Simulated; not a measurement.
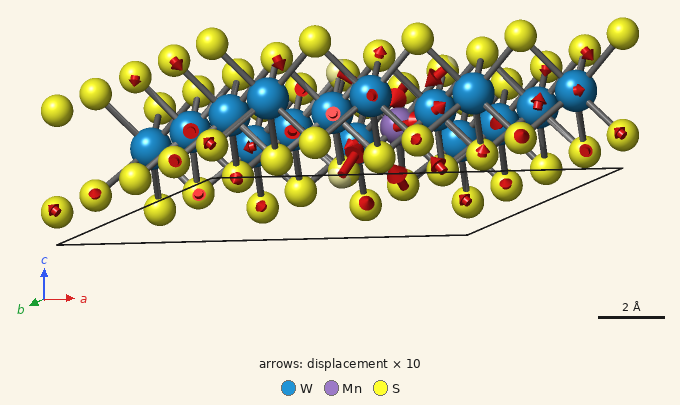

This is a relaxation of a slab of composition W15MnS32. The starting structure is drawn faded, the final one solid; red arrows show the displacements, 10 times their true length.

The picture is a ball-and-stick view of the cell of the calculation, outlined in the plane, without the vacuum (origin shifted), seen from a free direction.

These are results of DFT, PBEsol, PAW, plane waves, not measurements.

Input
```yaml
crystal:
  lattice:
    - [12.581346, 0.000000, 0.000000]
    - [-6.290673, 10.895765, 0.000000]
    - [0.000000, 0.000000, 18.000000]
  atoms:
    - { symbol: W, position: [0.082831, 0.165218, 0.499980] }
    - { symbol: W, position: [0.081866, 0.416454, 0.500643] }
    - { symbol: W, position: [0.084617, 0.667616, 0.500294] }
    - { symbol: W, position: [0.080717, 0.915826, 0.499069] }
    - { symbol: W, position: [0.332716, 0.169020, 0.498605] }
    - { symbol: W, position: [0.333328, 0.668705, 0.500936] }
    - { symbol: W, position: [0.330382, 0.916220, 0.499543] }
    - { symbol: W, position: [0.582715, 0.166141, 0.496857] }
    - { symbol: W, position: [0.586285, 0.419339, 0.499255] }
    - { symbol: W, position: [0.581715, 0.666877, 0.500306] }
    - { symbol: W, position: [0.580176, 0.916907, 0.499615] }
    - { symbol: W, position: [0.835654, 0.166793, 0.500491] }
    - { symbol: W, position: [0.831481, 0.412670, 0.498797] }
    - { symbol: W, position: [0.833566, 0.666338, 0.500098] }
    - { symbol: W, position: [0.832127, 0.915896, 0.499382] }
    - { symbol: Mn, position: [0.333825, 0.418519, 0.499337], spin: 5 }
    - { symbol: S, position: [0.167396, 0.087109, 0.584894] }
    - { symbol: S, position: [0.164583, 0.333730, 0.585802] }
    - { symbol: S, position: [0.162296, 0.581007, 0.586702] }
    - { symbol: S, position: [0.164153, 0.832522, 0.587446] }
    - { symbol: S, position: [0.418495, 0.082385, 0.585789] }
    - { symbol: S, position: [0.419672, 0.332094, 0.587441] }
    - { symbol: S, position: [0.416660, 0.583499, 0.586732] }
    - { symbol: S, position: [0.418378, 0.834631, 0.587200] }
    - { symbol: S, position: [0.664675, 0.083347, 0.588507] }
    - { symbol: S, position: [0.667299, 0.332718, 0.588871] }
    - { symbol: S, position: [0.664497, 0.581295, 0.587455] }
    - { symbol: S, position: [0.666140, 0.833532, 0.587639] }
    - { symbol: S, position: [0.916119, 0.085003, 0.589074] }
    - { symbol: S, position: [0.917803, 0.333597, 0.587602] }
    - { symbol: S, position: [0.916231, 0.582404, 0.587503] }
    - { symbol: S, position: [0.916369, 0.835310, 0.586409] }
    - { symbol: S, position: [0.168306, 0.085811, 0.414230] }
    - { symbol: S, position: [0.169896, 0.333537, 0.411158] }
    - { symbol: S, position: [0.166774, 0.585259, 0.412913] }
    - { symbol: S, position: [0.168681, 0.837091, 0.412307] }
    - { symbol: S, position: [0.417569, 0.084967, 0.410804] }
    - { symbol: S, position: [0.418443, 0.333044, 0.412177] }
    - { symbol: S, position: [0.415971, 0.581069, 0.414222] }
    - { symbol: S, position: [0.416858, 0.836955, 0.411943] }
    - { symbol: S, position: [0.664818, 0.080207, 0.412065] }
    - { symbol: S, position: [0.667638, 0.332318, 0.413211] }
    - { symbol: S, position: [0.666128, 0.585179, 0.411965] }
    - { symbol: S, position: [0.666960, 0.831474, 0.411527] }
    - { symbol: S, position: [0.916817, 0.083943, 0.413607] }
    - { symbol: S, position: [0.919492, 0.336440, 0.414086] }
    - { symbol: S, position: [0.913615, 0.580733, 0.413619] }
    - { symbol: S, position: [0.917500, 0.833181, 0.412993] }
kpoints:
  mp_grid: { grid: [1, 1, 1] }
hamiltonian:
  xc: pbesol
magnetization:
  spin_polarized: true
scf:
  occupations: { method: fermi_dirac, width: 0.01 }
relax:
  f_tol: 0.03
  max_steps: 80
  escape_saddle: false
  adjacent_minimum: "off"
output:
  forces: true
  eigenvalues: true
  populations: true
```

Launched with:
```bash
dft run in.yaml --threads 8 --pin off --max-ram 118750MiB --runs-dir r --events-out ev --progress --plain --backend cuda --devices 0, --max-vram 170GiB
```

Q: What did the optimiser do to the structure, and how much energy did it gain?

A: Over 5 geometry steps the energy falls by 0.979 eV per cell of the calculation. Largest force component: 1.5 eV/Å at the start, 0.011 eV/Å at the end. S18 moves most relative to the layer's centre: 0.16 Å at 66° to the normal (−c side). Largest moves by element: S 0.16 Å, Mn 0.14 Å, W 0.05 Å. The cell stays as it was. Some distances before and after: Mn16–S22 2.457 → 2.260 Å, Mn16–S38 2.428 → 2.260 Å, Mn16–S18 2.413 → 2.304 Å, Mn16–S23 2.389 → 2.304 Å. Bond angles that change, for instance: S23–Mn16–S34 136.9° → 128.7°, W2–S34–Mn16 81.2° → 88.3°, S18–Mn16–S39 135.6° → 128.7°.

Timing: the PBEsol relaxation behind this (48 atoms in its input) took 8.8 s of wall time on one NVIDIA GB200 GPU, with 8 threads of Arm Neoverse V2. The host was shared, so the time is rough. The program was a development build.
